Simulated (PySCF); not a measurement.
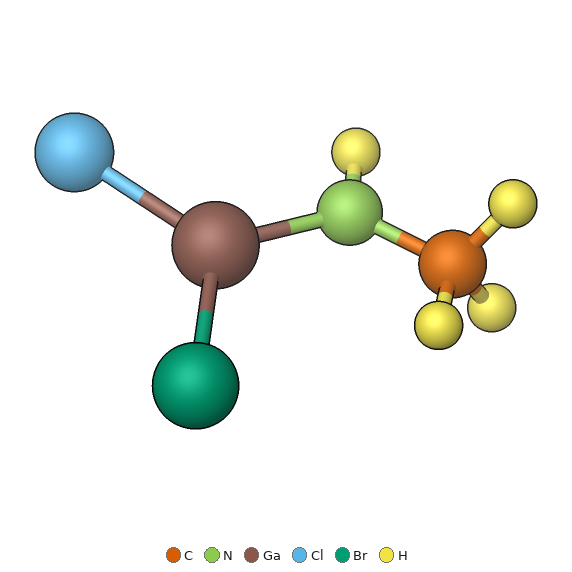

Computed geometry: PBE0-D3(BJ)/def2-SVP optimisation. No frequency run is at hand to confirm it as a minimum. Level of theory: PBE0/pcSseg-1 in methanol (IEF-PCM) (PySCF 2.14.0).

> Estimate the dipole moment.

3.56 D.

> What is the HOMO energy (Kohn–Sham orbital)?

−6.98 eV.

> Give the HOMO–LUMO gap at this level.

6.07 eV.

Time and hardware: the PBE0/pcSseg-1 NMR shielding run behind this (9 atoms in its input) needed 57 s (wall time) on one thread (processor not recorded).
